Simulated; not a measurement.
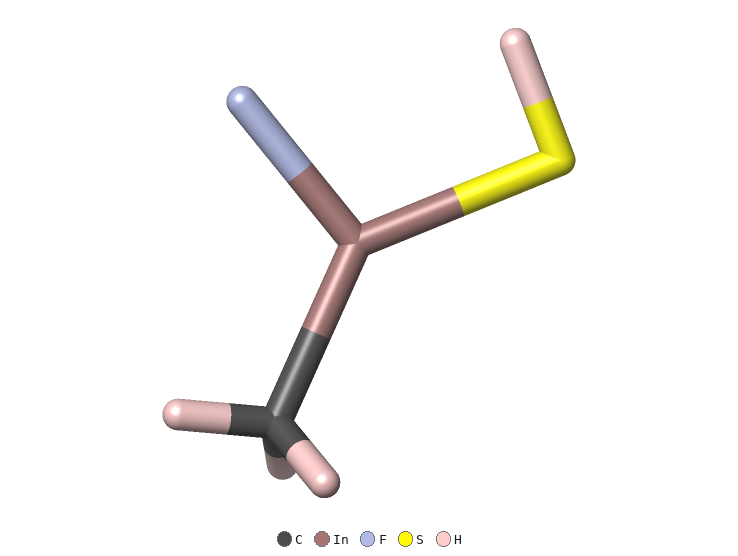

Starting geometry of the run.

Input:

```yaml
crystal:
  periodic: [false, false, false]
  atoms:
    - {symbol: C, position_ang: [-0.868032, 1.189478, 0.586363]}
    - {symbol: In, position_ang: [0.373986, -0.353211, -0.184112]}
    - {symbol: F, position_ang: [2.301527, 0.013654, -0.242236]}
    - {symbol: S, position_ang: [0.051769, -2.533422, -1.049472]}
    - {symbol: H, position_ang: [-1.460594, 1.615527, -0.223204]}
    - {symbol: H, position_ang: [-1.538676, 0.783827, 1.342988]}
    - {symbol: H, position_ang: [-0.233559, 1.959533, 1.022368]}
    - {symbol: H, position_ang: [1.373578, -2.675365, -1.252696]}
basis:
  gaussian: {orbitals: def2-SVP}
hamiltonian: {xc: {name: revPBE}}
md: {timestep: 1 fs, n_steps: 30, ensemble: nvt_nose_hoover, temperature: 300, initial_velocities: maxwell_boltzmann, seed: 328}
```

It was started with:

```sh
dft run in.yaml --threads 4 --pin off --events-out ev --progress --plain --max-ram 10444MiB
```

Output (its end):

```
mean field -19821.58976878 eV, -728.4299884467 hartree, gradient 1.8e-5 eV, S^2 0.000000; 1 other end points of the search recorded, 0 dependent functions left out
the calculation of the forces begins
reference -19821.58982737 eV, -728.4299905997 hartree; 28, 28 occupied and 64, 64 virtual orbitals, 1059 factors
md step    30: t =    30.00 fs  T =   212.8 K  F+E_penalty+E_count = -19821.58976878 eV  E_kin = 0.165069 eV  conserved = -19821.42798072 eV  (29 SCF iters)
Total energy: -19821.58982737 eV, -728.4299905997 hartree
Atom 0 at    -1.023813     1.246053     0.484274 Å, force     1.095106     0.912955     0.779843 eV/Å
Atom 1 at     0.383544    -0.347702    -0.129292 Å, force     0.692912     0.449321    -0.164601 eV/Å
Atom 2 at     2.391218    -0.030717    -0.381235 Å, force    -0.735545    -0.050138     0.186756 eV/Å
Atom 3 at     0.038772    -2.553174    -1.108932 Å, force     0.404054    -0.052401    -0.019992 eV/Å
Atom 4 at    -1.345845     1.701959    -0.479147 Å, force    -0.148697    -0.055141     0.309622 eV/Å
Atom 5 at    -1.819317     0.724783     1.023763 Å, force    -0.573942    -0.121267    -0.050402 eV/Å
Atom 6 at    -0.598739     2.051811     1.206780 Å, force    -0.266354    -1.118695    -1.140192 eV/Å
Atom 7 at     1.395104    -2.632220    -1.378861 Å, force    -0.467535     0.035365     0.098966 eV/Å
Dipole moment:    -0.524850     0.255251     0.230088 e Å
```

The run converged.

Timing: the run behind this (8 atoms in its input) took 25 s of wall time on 4 threads of Arm Neoverse V1. The host was shared, and the program was a development build.
